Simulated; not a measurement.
## The 2H-VS2 monolayer between two gates

Wanted: Fermi level and gate voltage of the 2H-VS2 monolayer as it is charged.

Method: plane-wave DFT, PBE-D3(BJ), built-in PAW.

**1. Starting point**

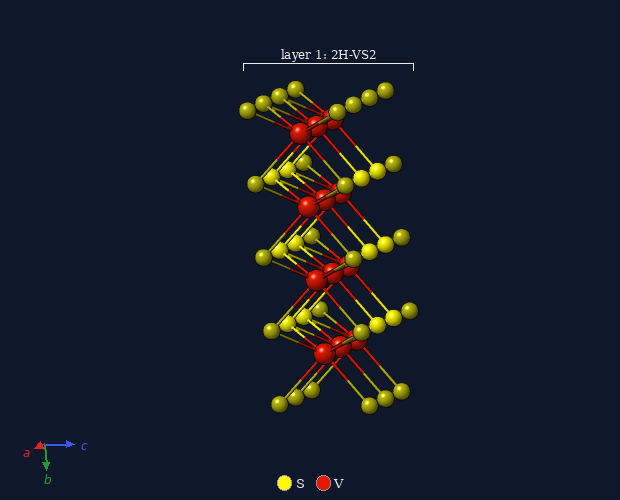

Start, viewed from the side, with the c axis across the page; sulfur yellow, vanadium red. 2×3×1 cells are drawn. Some periodic images of atoms are drawn too.

The cell holds 3 atoms: 2 S and 1 V. Cell: a = 3.170 Å, b = 3.170 Å, c = 37.448 Å, α = 90.0°, β = 90.0°, γ = 120.0°. Vacuum lies along c.

**2. Relaxing the slab**

i

The starting cell is a guess, so the in-plane lattice and the atoms are relaxed first, with the slab cut off from its images along the normal.

input.yaml

```yaml
crystal:
  lattice:
    - [3.17, 0.0, 0.0]
    - [-1.585, 2.74530053, 0.0]
    - [0.0, 0.0, 37.4484923681]
  atoms:
    - { symbol: S, position: [0.3333333333, 0.6666666667, 0.4566271943] }
    - { symbol: V, position: [0.0, 0.0, 0.5], spin: 1.0 }
    - { symbol: S, position: [0.3333333333, 0.6666666667, 0.5433728057] }
  periodic: [true, true, false]
magnetization:
  spin_polarized: true
kpoints:
  mp_grid: { grid: [12, 12, 1] }
hamiltonian:
  xc: pbe
  dispersion: d3bj
scf:
  occupations: { method: fermi_dirac, width: 0.05 }
  convergence: { dr2_threshold: 1.0e-09 }
relax:
  f_tol: 0.004
  max_steps: 90
  cell: {}
output:
  write_potential: true
  write_density: true
  volumetric_format: npy
```

Run with:

```console
$ dft run input.yaml --threads 4 --pin off --max-ram 12288MiB --backend cpu --events-out ev --progress --plain --runs-dir out
```

Numbers of over 12 decimals in the logs are rounded to 6 here.

The program printed:

```text
Warning: relax.cell: scf.convergence.dr2_threshold = 1e-9 eV is looser than the 1.70918209669e-10 eV advised for a relaxation that steers and ends on the stress (1e-10 eV for each atom of the cell: 3, times the square of relax.cell.stress_2d_tol = 0.05 N/m over 13.2 Å (the atoms' height at the walk's start and 5 Å past either face), 3.774e-2 GPa, over a crystal's default 0.05). What an SCF threshold leaves in a stress goes as its square root, and in the free energy as the threshold itself, and one threshold admits the most on a small cell: [figures from the program's tests cut] Set scf.convergence.dr2_threshold to 1.70918209669e-10 eV or tighter. [rest of the remark cut]
Engine: dft, aarch64-unknown-linux-gnu
Pseudopotentials: kind: paw
Pseudopotential: S, paw, valence charge 6, recommended cutoff 420 eV (normal), S.paw
Pseudopotential: V, paw, valence charge 13, recommended cutoff 420 eV (normal), V.paw
Functional definition: PBE
  parameter kappa = 0.804
  parameter beta = 0.066725
  exchange = pbe_x(kappa = kappa, mu = beta*pi^2/3)
  correlation = pbe_c(beta = beta)
Crystal: 3 atoms, lattice volume = 325.899 Å³
Basis set: ecut = 420 eV, 6353 PW (Γ), exchange–correlation on 48×48×512 points (8 copies of the dense FFT grid, shifted against one another)
Bands: 17, of which v1, the nominal top of the filled ones, is band 13 counted from 1 (12 counted from 0)
Symmetry: 12 space group operations
Space group: P-6m2 (ITA 187), of the structure as read, at distance tolerance 6.9e-5 Å
Magnetic group: BNS 187.209 (UNI 1439), of the structure as read, at distance tolerance 6.9e-5 Å
k-points: 19 of 144 (time reversal used)
Non-local potential: S, projectors of the file, l = 0: 2, l = 1: 2, l = 2: 2
Non-local potential: V, projectors of the file, l = 0: 3, l = 1: 2, l = 2: 3, l = 3: 1
PAW form: soft (Blöchl's): semilocal exchange-correlation on the pseudo side does not see the compensation charge
PAW one-centre angular grid: S, 110 points (default); XC on 64 Gauss nodes
PAW one-centre angular grid: V, 590 points (default); XC on 64 Gauss nodes
Initial density: superposition of atomic densities (neutral atoms: chi_scale 0, normalization atom)
Starting moments: Σ|m| = 1 μB on 1 of 3 sites
Initial wavefunctions: pseudopotential atomic-orbital guess
Functional: x = pbe(κ = 0.804, μ = 0.219515), c = pbe(β = 0.066725)
SCF iter   1: F=—  HF=-4720.760770 eV  |F-HF|=—  |Δ(HF+E_count)|=         —  Δρ=1.50e-2 (↑1.50e-2 ↓1.18e-2)  dr2=2.61e0  dr2_m=3.65e-2  M=0.825 μB ∫|m|=0.988 μB  β_m=0.30  ethr=3.10e-3  ⟨swp⟩=15.3  Hψ=6065  notcnv=0
Mixer restart at iter 1: flushing history
preconditioner: auto → LDOS  [metal: Δε(μ)=0.010 eV  Ē_g=7.423 eV  σ=0.050 eV  W_gap=0.05  n_scr=20 (ndim 8)  ℏωp=8.5 eV  f_vac=0.799  D(μ)=1.34/eV (n_scr^D=10)]
spin=Collinear: LDOS preconditioning applied to the charge; magnetization (m = ρ↑ − ρ↓) channel mixes plain (no charge-response kernel on spin).
SCF iter   2: F=—  HF=-4719.910626 eV  |F-HF|=—  |Δ(HF+E_count)|=   8.50e-1  Δρ=7.14e-3 (↑7.14e-3 ↓6.59e-3)  dr2=5.96e-1  dr2_m=1.31e-2  M=0.856 μB ∫|m|=1.031 μB  β_m=0.41  ethr=3.10e-3  ⟨swp⟩=3.6  Hψ=1752  notcnv=0
SCF iter   3: F=—  HF=-4719.737518 eV  |F-HF|=—  |Δ(HF+E_count)|=   1.73e-1  Δρ=2.81e-3 (↑2.11e-3 ↓2.81e-3)  dr2=3.73e-2  dr2_m=3.33e-3  M=0.893 μB ∫|m|=1.080 μB  β_m=0.60  ethr=2.39e-3  ⟨swp⟩=3.2  Hψ=1234  notcnv=0
SCF iter   4: F=—  HF=-4719.784675 eV  |F-HF|=—  |Δ(HF+E_count)|=         —  Δρ=1.59e-3 (↑9.92e-4 ↓1.59e-3)  dr2=4.33e-3  dr2_m=4.44e-3  M=0.960 μB ∫|m|=1.197 μB  β_m=0.60  ethr=1.49e-4  ⟨swp⟩=3.5  Hψ=1716  notcnv=0
SCF iter   5: F=—  HF=-4719.787583 eV  |F-HF|=—  |Δ(HF+E_count)|=   2.91e-3  Δρ=9.68e-4 (↑9.68e-4 ↓7.53e-4)  dr2=3.91e-4  dr2_m=2.12e-3  M=0.973 μB ∫|m|=1.236 μB  β_m=0.80  ethr=1.73e-5  ⟨swp⟩=2.9  Hψ=1279  notcnv=0
SCF iter   6: F=—  HF=-4719.789136 eV  |F-HF|=—  |Δ(HF+E_count)|=   1.55e-3  Δρ=4.84e-4 (↑4.84e-4 ↓4.59e-4)  dr2=7.39e-3  dr2_m=1.46e-5  M=0.980 μB ∫|m|=1.271 μB  β_m=0.80  ethr=1.57e-6  ⟨swp⟩=3.4  Hψ=1658  notcnv=0
SCF iter   7: F=—  HF=-4719.788379 eV  |F-HF|=—  |Δ(HF+E_count)|=         —  Δρ=6.25e-5 (↑6.25e-5 ↓5.75e-5)  dr2=4.11e-5  dr2_m=4.24e-6  M=0.982 μB ∫|m|=1.283 μB  β_m=0.80  ethr=1.57e-6  ⟨swp⟩=3.7  Hψ=1627  notcnv=0
SCF iter   8: F=—  HF=-4719.788388 eV  |F-HF|=—  |Δ(HF+E_count)|=   9.45e-6  Δρ=1.99e-5 (↑1.07e-5 ↓1.99e-5)  dr2=6.30e-7  dr2_m=6.15e-7  M=0.982 μB ∫|m|=1.284 μB  β_m=0.90  ethr=1.65e-7  ⟨swp⟩=3.0  Hψ=1226  notcnv=0
SCF iter   9: F=—  HF=-4719.788390 eV  |F-HF|=—  |Δ(HF+E_count)|=   1.50e-6  Δρ=2.91e-6 (↑2.43e-6 ↓2.91e-6)  dr2=6.86e-8  dr2_m=1.40e-8  M=0.982 μB ∫|m|=1.285 μB  β_m=0.81  ethr=2.52e-9  ⟨swp⟩=3.2  Hψ=1450  notcnv=0
SCF iter  10: F=—  HF=-4719.788390 eV  |F-HF|=—  |Δ(HF+E_count)|=   4.05e-9  Δρ=1.18e-6 (↑1.15e-6 ↓1.18e-6)  dr2=2.35e-8  dr2_m=5.51e-10  M=0.982 μB ∫|m|=1.285 μB  β_m=0.90  ethr=2.75e-10  ⟨swp⟩=3.4  Hψ=1342  notcnv=0
SCF iter  11: F=—  HF=-4719.788390 eV  |F-HF|=—  |Δ(HF+E_count)|=   1.02e-8  Δρ=2.81e-7 (↑2.81e-7 ↓2.07e-7)  dr2=1.32e-9  dr2_m=2.05e-11  M=0.982 μB ∫|m|=1.285 μB  β_m=0.91  ethr=9.38e-11  ⟨swp⟩=2.7  Hψ=1106  notcnv=0
SCF iter  12: F=—  HF=-4719.788390 eV  |F-HF|=—  |Δ(HF+E_count)|=   1.16e-9  Δρ=4.14e-8 (↑4.14e-8 ↓2.66e-8)  dr2=1.92e-11  dr2_m=1.90e-12  M=0.982 μB ∫|m|=1.285 μB  β_m=0.95  ethr=5.30e-12  ⟨swp⟩=3.4  Hψ=1361  notcnv=0
SCF iter  13: F=-4719.788390 eV  HF=-4719.788390 eV  |F-HF|=3.64e-11  |Δ(HF+E_count)|=  5.96e-10  Δρ=4.04e-8 (↑4.04e-8 ↓3.49e-8)  dr2=2.98e-11  dr2_m=8.95e-14  M=0.982 μB ∫|m|=1.285 μB  ethr=1.00e-12  ⟨swp⟩=7.4  Hψ=3948  notcnv=0
SCF 1 converged in 13 iterations: F = -4719.788390 eV  dr2 = 2.98e-11
  greatest PAW one-centre occupation: 1.000 electrons in one spin orbital (limit 2), on the V atom at site 1 (counted from 0), in its partial waves of l = 0
relax step   1: F+E_penalty+E_count = -4719.78838986 eV  Δ(F+E_penalty+E_count) = +0.000e0 eV  max|allowed force component| = 1.925e0 eV/Å  Δτ_max = 0.0000 Å  P = -3.690 N/m  Ω = 325.899 Å³  fix = [c, alpha, beta]  reactions: c +0.000 N/m  (13 SCF iters, accepted)
Crystal: 3 atoms, lattice volume = 336.866 Å³
Basis set: ecut = 420 eV, 6701 PW (Γ), exchange–correlation on 48×48×512 points (8 copies of the dense FFT grid, shifted against one another)
Initial density: handed on by an earlier stage of this run
Starting moments: Σ|m| = 1 μB on 1 of 3 sites; this step starts from the density that it was given
Initial wavefunctions: those handed on with the density
iter 1 solved again at ethr=2.28e-4 eV; its pass at ethr=3.10e-3 eV (dr2=5.70e-2 eV) is discarded
[...]
SCF iter   6: F=—  HF=-4720.071458 eV  |F-HF|=—  |Δ(HF+E_count)|=   1.24e-7  Δρ=5.92e-6 (↑5.92e-6 ↓3.10e-6)  dr2=1.64e-7  dr2_m=2.57e-8  M=0.931 μB ∫|m|=1.111 μB  β_m=0.86  ethr=9.10e-9  ⟨swp⟩=3.1  Hψ=1393  notcnv=0
SCF iter   7: F=—  HF=-4720.071458 eV  |F-HF|=—  |Δ(HF+E_count)|=   2.23e-7  Δρ=1.16e-6 (↑1.15e-6 ↓1.16e-6)  dr2=2.34e-9  dr2_m=2.97e-9  M=0.931 μB ∫|m|=1.111 μB  β_m=0.93  ethr=6.56e-10  ⟨swp⟩=3.1  Hψ=1292  notcnv=0
SCF iter   8: F=—  HF=-4720.071458 eV  |F-HF|=—  |Δ(HF+E_count)|=   1.17e-7  Δρ=4.35e-7 (↑4.35e-7 ↓1.68e-7)  dr2=3.63e-10  dr2_m=2.10e-10  M=0.931 μB ∫|m|=1.111 μB  β_m=0.95  ethr=9.36e-12  ⟨swp⟩=3.6  Hψ=1572  notcnv=0
SCF iter   9: F=-4720.071458 eV  HF=-4720.071458 eV  |F-HF|=6.65e-10  |Δ(HF+E_count)|=   3.93e-9  Δρ=2.87e-7 (↑2.87e-7 ↓1.64e-7)  dr2=6.77e-10  dr2_m=3.03e-11  M=0.931 μB ∫|m|=1.111 μB  ethr=1.45e-12  ⟨swp⟩=8.4  Hψ=4801  notcnv=0
SCF 3 converged in 9 iterations: F = -4720.071458 eV  dr2 = 6.77e-10
relax step   3: F+E_penalty+E_count = -4720.07145795 eV  Δ(F+E_penalty+E_count) = -7.435e-2 eV  max|allowed force component| = 1.067e-1 eV/Å  Δτ_max = 0.0672 Å  P = -1.029 N/m  Ω = 324.478 Å³  energy of the carried Pulay correction = +3.080e-5 eV  fix = [c, alpha, beta]  reactions: c +0.000 N/m  (9 SCF iters, accepted)
[...]
relax step   4: F+E_penalty+E_count = -4720.07524522 eV  Δ(F+E_penalty+E_count) = -3.787e-3 eV  max|allowed force component| = 3.277e-2 eV/Å  Δτ_max = 0.0001 Å  P = -0.197 N/m  Ω = 320.887 Å³  energy of the carried Pulay correction = +1.092e-4 eV  fix = [c, alpha, beta]  reactions: c +0.000 N/m  (9 SCF iters, accepted)
[...]
relax step   5: F+E_penalty+E_count = -4720.07541498 eV  Δ(F+E_penalty+E_count) = -1.698e-4 eV  max|allowed force component| = 1.705e-3 eV/Å  Δτ_max = 0.0013 Å  P = -0.003 N/m  Ω = 320.200 Å³  energy of the carried Pulay correction = +1.243e-4 eV  fix = [c, alpha, beta]  reactions: c +0.000 N/m  (7 SCF iters, accepted)
Initial wavefunctions: pseudopotential atomic-orbital guess (no wavefunctions were taken with the density)
iter 1 solved again at ethr=1.87e-7 eV; its pass at ethr=3.10e-3 eV (dr2=4.68e-5 eV) is discarded
SCF iter   1: F=—  HF=-4720.075275 eV  |F-HF|=—  |Δ(HF+E_count)|=         —  Δρ=4.38e-6 (↑4.26e-6 ↓4.38e-6)  dr2=1.46e-7  dr2_m=2.38e-9  M=0.912 μB ∫|m|=1.072 μB  β_m=0.65  ethr=1.87e-7  ⟨swp⟩=5.6  Hψ=9228  notcnv=0
preconditioner: auto → LDOS  [metal: Δε(μ)=0.008 eV  Ē_g=7.347 eV  σ=0.050 eV  W_gap=0.04  n_scr=18 (ndim 8)  ℏωp=8.6 eV  f_vac=0.811  D(μ)=1.09/eV (n_scr^D=8)]
spin=Collinear: LDOS preconditioning applied to the charge; magnetization (m = ρ↑ − ρ↓) channel mixes plain (no charge-response kernel on spin).
SCF iter   2: F=—  HF=-4720.075271 eV  |F-HF|=—  |Δ(HF+E_count)|=   4.29e-6  Δρ=2.36e-6 (↑2.36e-6 ↓1.67e-6)  dr2=2.67e-8  dr2_m=1.43e-9  M=0.912 μB ∫|m|=1.072 μB  β_m=0.58  ethr=5.86e-10  ⟨swp⟩=3.8  Hψ=1685  notcnv=0
SCF iter   3: F=—  HF=-4720.075271 eV  |F-HF|=—  |Δ(HF+E_count)|=   2.90e-8  Δρ=5.54e-7 (↑5.54e-7 ↓5.48e-7)  dr2=1.91e-9  dr2_m=5.14e-11  M=0.912 μB ∫|m|=1.072 μB  β_m=0.59  ethr=1.07e-10  ⟨swp⟩=2.8  Hψ=1113  notcnv=0
SCF iter   4: F=—  HF=-4720.075271 eV  |F-HF|=—  |Δ(HF+E_count)|=   6.33e-8  Δρ=3.16e-7 (↑3.16e-7 ↓2.41e-7)  dr2=4.42e-10  dr2_m=1.48e-11  M=0.912 μB ∫|m|=1.072 μB  β_m=0.60  ethr=7.64e-12  ⟨swp⟩=3.2  Hψ=1420  notcnv=0
SCF iter   5: F=-4720.075271 eV  HF=-4720.075271 eV  |F-HF|=8.49e-9  |Δ(HF+E_count)|=   2.98e-8  Δρ=1.12e-7 (↑1.12e-7 ↓8.41e-8)  dr2=4.70e-11  dr2_m=3.27e-12  M=0.912 μB ∫|m|=1.072 μB  ethr=1.77e-12  ⟨swp⟩=9.8  Hψ=4963  notcnv=0
SCF 6 converged in 5 iterations: F = -4720.075271 eV  dr2 = 4.70e-11
relax step   6: F+E_penalty+E_count = -4720.07527117 eV  Δ(F+E_penalty+E_count) = +1.438e-4 eV  max|allowed force component| = 1.773e-3 eV/Å  Δτ_max = 0.0000 Å  P = -0.000 N/m  Ω = 320.200 Å³  fix = [c, alpha, beta]  reactions: c +0.000 N/m  stress off target by 3.56e-4 N/m on what of the cell is left free  SCF on the basis re-selected at this cell (its energy is not comparable with the rows above)  (5 SCF iters)
basis re-selected at this cell: Δ(F+E_penalty+E_count) = +1.438e-4 eV, ΔP = +0.002 N/m vs the last step (what re-selecting the basis moved, of the pressure what is left beyond the Pulay correction that the steps carried, after the strain that the cell walked since its last selection, with what the two solves' SCF thresholds leave and, on support functions, any second-order correction that the steps lacked; it is no m [...]
WARN: The output density's exchange-correlation potential varies sharply where the density is thin. Do not read a vacuum level from v_tot or v_xc, or from such a field of the output density. On a cell that repeats whose density bears no net charge and no dipole along the vacuum's axis use v_es (v_loc + v_h of the components); under efield.dipole_correction with no amplitude use v_es + v_field, which holds any externa [...]
SCF converged after 5 iterations
Magnetization: 0.9120 μB (12.9560 up, 12.0440 down)
Absolute magnetization: 1.0716 μB (∫|ρ↑−ρ↓|, with the PAW one-centre terms)
Spin contamination: 0.0166 ħ² per cell (⟨S²⟩ above its minimum at these occupations)
Per-site moments (μB) at R_I (Å): [(-0.022593, 0.969014), (0.742268, 0.969014), (-0.022593, 0.969014)]
Free energy (F): -4720.075271 eV
Harris-Foulkes:  -4720.075271 eV  (|F-HF|=8.49e-9)
Internal energy: -4720.066272 eV  (E = F + TS)
E sigma→0 (E₀):  -4720.070772 eV
Entropy (-TS):   -0.008999 eV (-3.000 meV/atom)
Fermi energy:    -5.935793 eV
--- Per-component energies (eV) ---
  E_band       = -590.767353
  E_kinetic    = 551.104316
  E_local      = -54617.080197  (includes V_loc(G=0)·N_el)
  E_nonlocal   = 10.382510
  E_hartree    = 27006.309690
  E_xc         = -325.299997
  E_vxc        = -341.071376  (∫ρ·V_xc dr)
  E_paw        = -2312.773846  (= ΣΔE_a)
  E_vpaw       = -206.722071  (= ΣTr[D̂ρ^β])
  E_aug_tail   = 0.000268  (compensation charges beyond the density's cutoff)
  E_ewald      = 24968.189357
  E_disp       = -0.898373  (pairwise vdW)
  E_smearing   = -0.008999  (= −TS)
  E_closure    = 0.000000  (closes the sum)
  Σ components = -4720.075271   (vs F -4720.075271, Δ=0.00e0)
--- Forces (eV/Å), atoms counted from 1 ---
  atom   1  S     -0.00000000     0.00000000    -0.00177267
  atom   2  V      0.00000000    -0.00000000     0.00000000
  atom   3  S     -0.00000000     0.00000000     0.00177267
  max |Σ_I F_I| component: 3.01e-17 eV/Å
--- 2D stress c σ (N/m, compression-positive) ---
       -0.000356       0.000000       0.000000
        0.000000      -0.000356       0.000000
        0.000000       0.000000       0.000000
  P = ½ c Tr σ = -0.0004 N/m
--- Band table (eV; the first three rows and the last of 38) ---
  k-point 0 ↑: bands = [... 9 lower, -7.5073, -6.9694, -6.9694, -5.8875, -3.2965, -3.2965, -3.1502, -3.1502]
  k-point 1 ↑: bands = [... 9 lower, -7.7486, -7.1071, -6.8718, -5.9298, -3.5050, -3.4561, -3.2920, -3.1905]
  k-point 2 ↑: bands = [... 9 lower, -7.7779, -7.4393, -6.8961, -6.1084, -3.9740, -3.7319, -3.6379, -2.9528]
  k-point 18 ↓: bands = [... 9 lower, -9.1725, -8.9858, -7.3670, -5.1442, -3.9582, -3.1880, -2.9056, -1.9114]
  the weakly bound empty levels are not read free of the cell's end (no_gap_told)
--- Relaxed structure (5 steps of the walk, 5 accepted, 1 SCFs on fresh bases) ---
  F+E_penalty+E_count = -4720.07527117 eV   max|allowed force component| = 1.773e-3 eV/Å   (the final SCF, on the basis selected at the relaxed cell)
  cell:  # Å, volume = 320.2000 Å³
    - [3.142159, 0.0, 0.0]
    - [-1.571080, 2.721190, 0.0]
    - [0.0, 0.0, 37.4484923681]
  atoms:
    - { symbol: S, position: [0.333333, 0.666667, 0.460147] }
    - { symbol: V, position: [0.0, -2.878355989888598e-17, 0.5] }
    - { symbol: S, position: [0.333333, 0.666667, 0.539853] }
```

Wall time 37 s (4 threads of Arm Neoverse V1, shared host); peak memory 0.71 GiB.

The steps of the relaxation:

```
step  energy less that of the first step (eV)  largest force component (eV/Å)  volume (Å³)
   1                                   0.0000                          1.9251       325.90
   2                                  -0.2087                          0.7220       336.87
   3                                  -0.2831                          0.1067       324.48
   4                                  -0.2869                          0.0328       320.89
   5                                  -0.2870                          0.0017       320.20
  6*                                  -0.2869                          0.0018       320.20
```

Relaxation steps marked * repeat the geometry before them on a plane-wave basis chosen anew for their cell, so energy and pressure can jump there.

The run keeps the 12 symmetry operations that it works with, so distortions that break them were not tested.

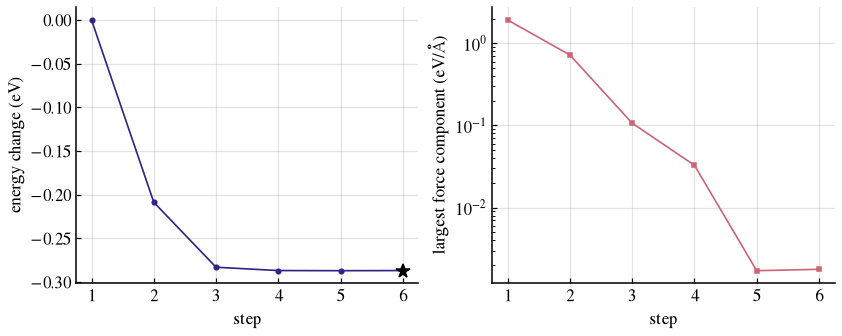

Energy and largest force along the relaxation. Stars mark steps on a basis chosen anew.

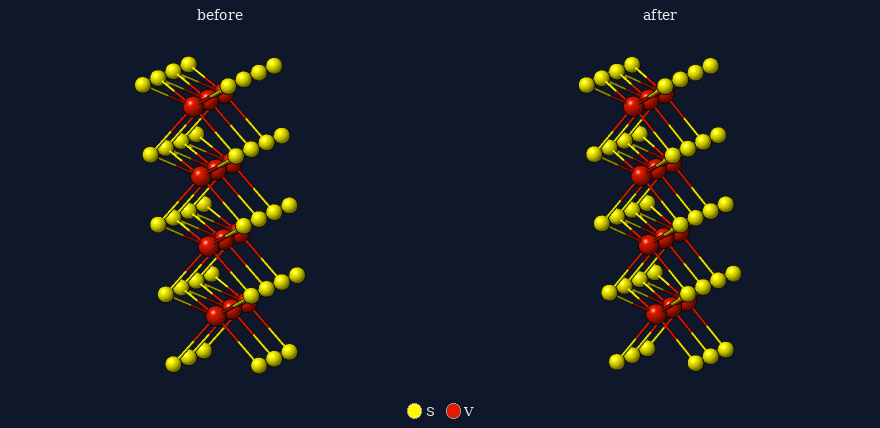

The structure before and after the relaxation, drawn at the same scale.

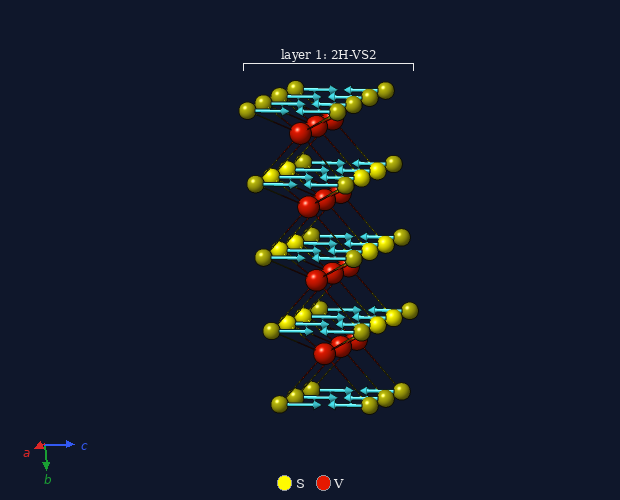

Displacements in the relaxation, exaggerated, measured against the changing cell; the longest in the cell stands for 0.13 Å. 2×3×1 cells are drawn. Some periodic images of atoms are drawn too.

```
cell as run  before  after  change
      a (Å)   3.170  3.142  -0.9 %
      b (Å)   3.170  3.142  -0.9 %
```

The atoms that moved most (Å, along periodic axes as changes of fractional coordinates times the final cell, across vacuum about the mean position):

```
atom     dx     dy      dz  length
  S3  0.000  0.000  -0.132   0.132
  S1  0.000  0.000   0.132   0.132
```

Final coordinates:

```xyz
3
Lattice="3.1422 0.0000 0.0000 -1.5711 2.7212 0.0000 0.0000 0.0000 37.4485" Properties=species:S:1:pos:R:3
S     0.0000    1.8141   17.2318
V     0.0000    0.0000   18.7242
S     0.0000    1.8141   20.2167
```

Numbers from this step:

```
energy at zero smearing : -4720.0708 eV
total moment            : 0.9120 μB
site moments            : -0.02259, 0.7423, -0.02259 μB
```

Site moment by atom:

```
atom  site moment (μB)
  S1            -0.023
  V2             0.742
  S3            -0.023
```

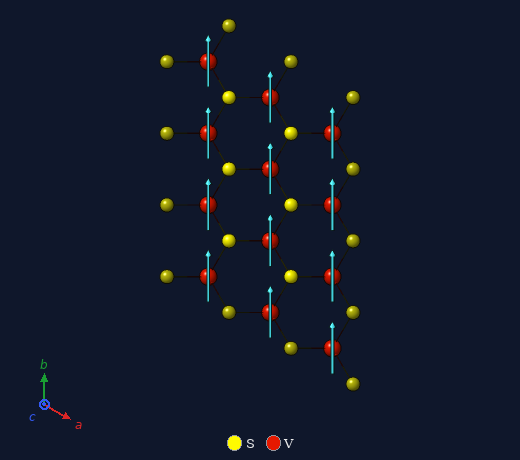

Site moment as arrows, the longest 0.742 μB. Up and down stand for the sign. Arrows give size and sign along the axis of quantisation, drawn up and down the page. 2×3×1 cells are drawn. Some periodic images of atoms are drawn too.

The lattice constant a goes from 3.170 to 3.142 Å.

(Continued in part 2 of 5.)

[Logs are printed without paths, hosts, clocks, repeated set-up lines and the standing remarks that a program may print on its own settings, such as how far it seeks lower states.]

[Hosts, paths, dates, database ids (printed as entryN), source tags and the programs' standing remarks are cut or masked in the printed files.]

[Maps of the electrostatic potential energy from the program leave out the sawtooth potential of an applied field or a dipole correction, so their vacuum need not be flat; planar profiles and work functions include it.]
